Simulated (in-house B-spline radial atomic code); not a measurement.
The neptunium ion Np¹⁰⁺ in the configuration [Xe] 4f14 5d10 5f1 6s2 6p2 (high spin). The calculation used an in-house B-spline radial code at this level: non-relativistic r2SCAN, spin-polarised, spherical fractional occupations, point nucleus, basis-set limit.

```
Z = 93
electrons = 83.0
configuration = [Xe] 4f14 5d10 5f1 6s2 6p2
hamiltonian = nr
method = r2scan
spin_polarised = True
```

The run was one of a batch (task.json lists them), launched with:
```bash
python run_scf.py task.json out
```

Wanted: the number of electrons inside radius r (solid) and the radial density 4πr²ρ (dashed).

The count levels off at 83 electrons. Half of them lie within 0.308 bohr, 90 % within 0.979 bohr and 99 % within 1.88 bohr. The radial density has minima at 0.021, 0.083 and 0.22 bohr, where the count stands at 1.9, 11.4 and 30.8; these part the shells that the density resolves.

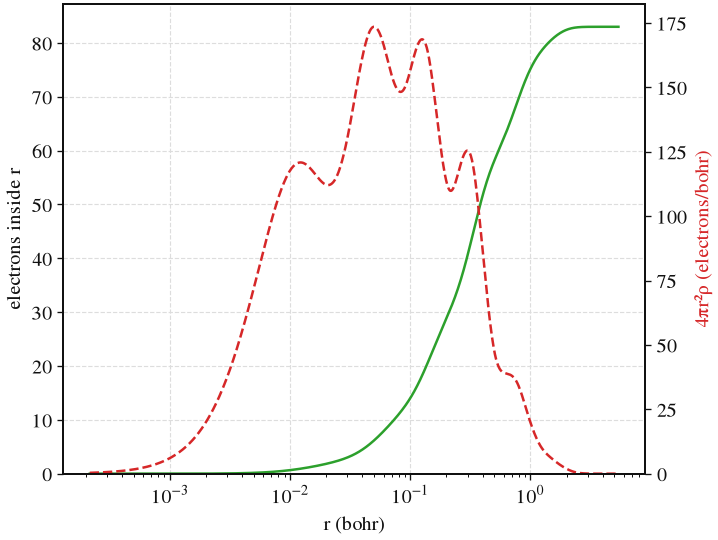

Time and hardware: the run behind this took 0.15 s of wall time on one thread (processor not recorded).
